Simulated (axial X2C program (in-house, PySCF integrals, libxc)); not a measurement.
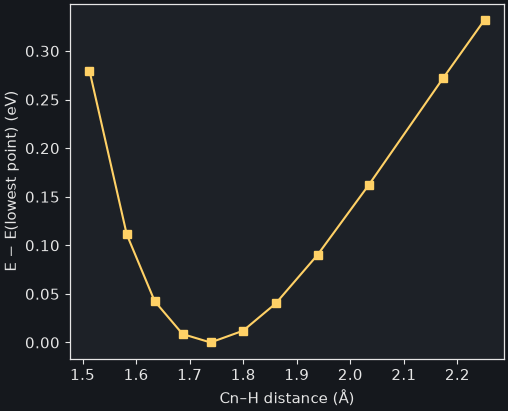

**Figure 1.** Energy at 11 bond lengths, for one set of occupations held fixed; the line joins the points. A polynomial of degree 6 through 9 points gives rₑ = 1.735 Å, ωₑ = 1346 cm⁻¹, ωₑxₑ = 80 cm⁻¹ and Bₑ = 5.576 cm⁻¹. The minimum lies 1.35 eV below Cn + H⁻, each computed as one determinant at the same level.

## CnH⁻: relativistic diatomic calculation

- system: CnH⁻, single determinant with Ω = 0.
- method: PBE0, two-component X2C with atomic mean-field Coulomb and Gaunt terms, Cn dyall-acv3z, H dyall-av3z (cores contracted) (axial X2C program (in-house, PySCF integrals, libxc))

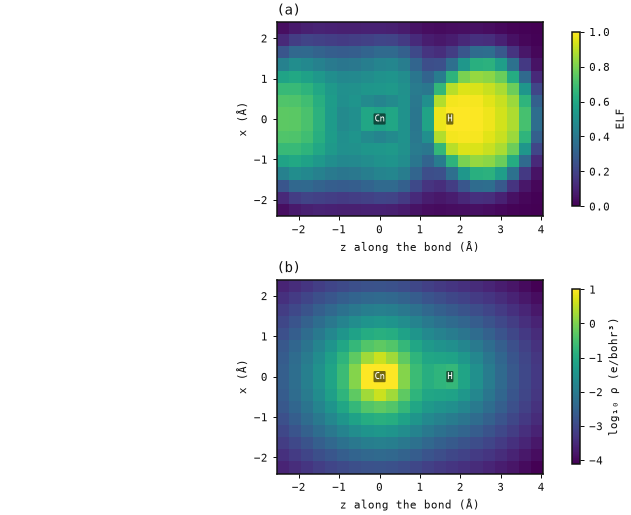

**Figure 2.** (a) electron localisation function; (b) electron density on a logarithmic scale, in a plane that holds the axis, at 1.74 Å, on points 0.3 Å apart (one half computed, the other mirrored); the structure near the nuclei is finer than these points.

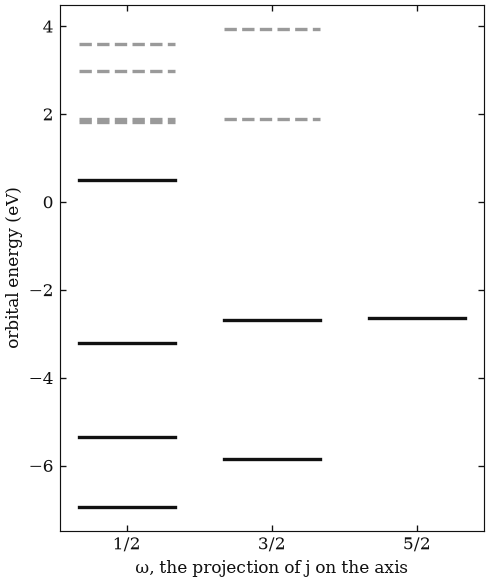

**Figure 3.** Orbital energies near the frontier at 1.74 Å, filled (solid) and empty (dashed); the Kramers partners at −ω are degenerate and not drawn. The highest filled spinor (1/2; 57 % Cn p, 17 % H s) lies at 0.50 eV, the lowest empty one (1/2; 98 % Cn p) at 1.82 eV. A filled level above zero is held only by the finite basis .

These pictures come from the run below.

## Input file
```
{"zs": [112, 1], "q": -1, "bas": ["dyall-acv3z", "dyall-av3z"], "levels": ["PBE0", "HF", "PBEsol"], "cc": true, "r0": 1.54, "thr": -2.0, "nmax": 90, "npts": 10, "nst": 2, "ntry": 6}
```

The line is the task of a batch: nuclear charges, charge, bases, the levels to run, a first guess of the distance and further settings. This report covers PBE0 with spin-orbit coupling. The log is that of the reference distance 1.739 Å, started from orbitals converged before.

Launched within a batch (the task file carries these settings):
```bash
python <driver script> task.json out
```

## Output
```
two-component X2C + atomic mean field  PBE0
basis functions 249  fitting functions 1110  grid points 5069
iter        total energy     max residual
   1     -47258.013266463     1.77e-06
   2     -47258.013266464     3.52e-06
converged
one-electron -63498.24395673  Coulomb 16991.07961069  exact exchange -176.65736858  xc functional -545.89318074  nuclear repulsion 34.08156850  atomic mean-field constant -62.37993961
```

## The points of the curve

```
R (Å)    E (hartree)  dipole (D; origin at the first atom, positive when the second is positive)  highest filled (eV)  lowest empty (eV)
1.513  −47258.002985                                                                        0.42                 0.65               1.77
1.583  −47258.009179                                                                        0.08                 0.61               1.79
1.635  −47258.011706                                                                       −0.20                 0.58               1.80
1.687  −47258.012948                                                                       −0.50                 0.54               1.81
1.739  −47258.013266                                                                       −0.82                 0.50               1.82
1.800  −47258.012821                                                                       −1.22                 0.45               1.83
1.861  −47258.011791                                                                       −1.63                 0.40               1.84
1.939  −47258.009949                                                                       −2.18                 0.34               1.85
2.035  −47258.007304                                                                       −2.88                 0.27               1.86
2.174  −47258.003254                                                                       −3.90                 0.18               1.86
2.251  −47258.001057                                                                       −4.46                 0.14               1.86
```

## Key numbers

```tsv
quantity	value
outcome	converged; a filled level lies above zero
bond length rₑ	1.735 Å
ωₑ	1346 cm⁻¹
energy at the minimum	−47258.01327 hartree
depth below the fragments	1.35 eV
hardware	1 thread of Arm Neoverse N1, 16 GiB of memory available, shared host
wall time	16 s
peak memory	0.98 GiB
```

## Notes

The highest filled level (PBE0, up to 0.65 eV) lies above zero. That is common for anions, where the functional's self-interaction leaves the outer electrons unbound; only the finite basis holds them, so such levels depend on it.
